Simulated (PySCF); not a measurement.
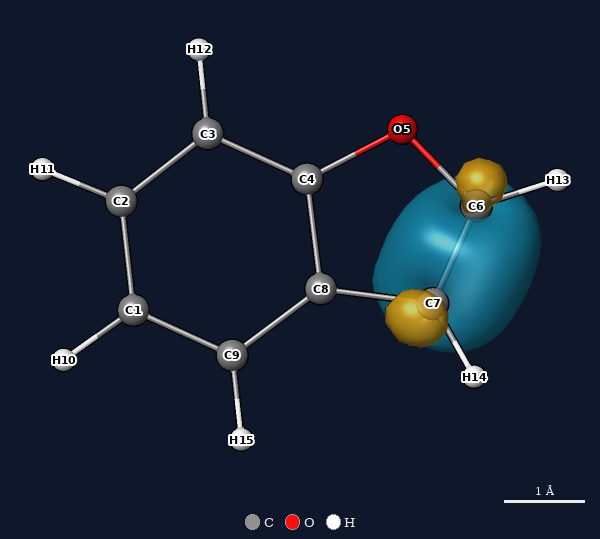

*C₈H₆O, SMILES `c1ccc2occc2c1`. Localised orbitals, occupied; each surface holds about 80 % of the orbital's density. Energies are diagonal elements of the Fock matrix.*

Level of theory: r2SCAN/def2-SVPD (PySCF), at a geometry from GFN2-xTB. No frequency check shows the geometry to be a minimum.

### What does this orbital represent?

Bent (banana) bond C7–C6 (C7 50 %, C6 46 %; −12.0 eV).

### Which localisation scheme gives orbitals like these: Pipek–Mezey, IBO or Foster–Boys?

Foster–Boys: it mixes σ and π into equivalent bent bonds, while the other two keep them apart.

Time and hardware: the PySCF run behind this (15 atoms in its input) took 58 s on one thread of Intel Xeon 6975P-C (Granite Rapids). The host was shared with other jobs, which can slow a run.
